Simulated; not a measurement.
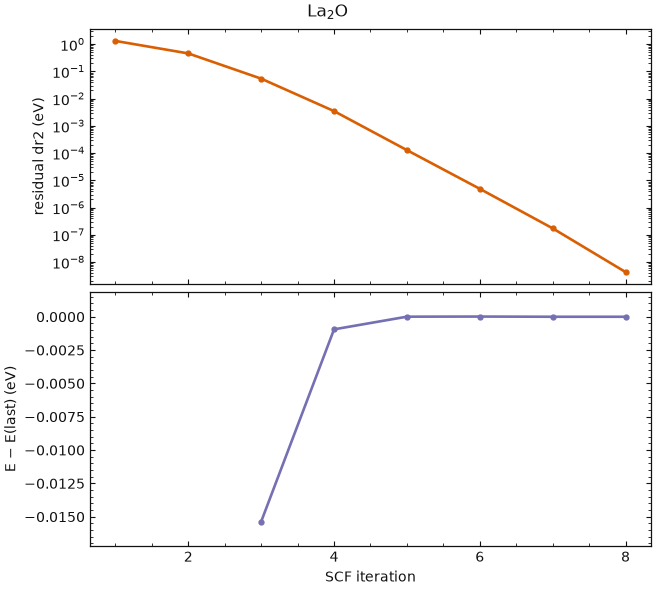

The plot shows the SCF iterations of a calculation: density residual dr2, Harris–Foulkes energy less its last value. The starting density is a sum of atomic densities corrected by a trained network. The first two energies lie far off the scale and aren't drawn.

La₂O (3 atoms in the cell), run with an electronic-structure code.

```
crystal:
  lattice:
    - [0.0, 2.55288937, 2.55288937]
    - [2.55288937, 0.0, 2.55288937]
    - [2.55288937, 2.55288937, 0.0]
  atoms:
    - { symbol: La, position: [0.25, 0.25, 0.25] }
    - { symbol: La, position: [0.75, 0.75, 0.75] }
    - { symbol: O, position: [0.0, 0.0, 0.0] }
basis:
  ecutwfc: 420
kpoints:
  mp_grid: { grid: [12, 12, 12] }
hamiltonian:
  xc: pbe
scf:
  occupations: { method: gaussian, width: 0.1 }
  max_iter: 80
output:
  forces: true
  eigenvalues: true
  stress: true
```

Command:
```bash
dft run input.yaml --threads 1 --pin off --max-ram 2560MiB --backend cpu --events-out ev --progress --plain --runs-dir out
```

**Was self-consistency reached?**

The run converged; it took 8 iterations. The residual falls at every step.

**What is the residual at the start and at the end?**

It starts near 1 and ends near 4 × 10⁻⁹ eV.

**Is anything amiss with this input?**

The input holds a fault (a lattice far too small). The SCF closed all the same, which doesn't make the results meaningful for the real system.

Cost: the run behind this (3 atoms in its input) took 5.8 s (wall time) on one thread of Arm Neoverse N1, with a peak memory of 0.32 GiB. The host was shared, and the program was a development build.
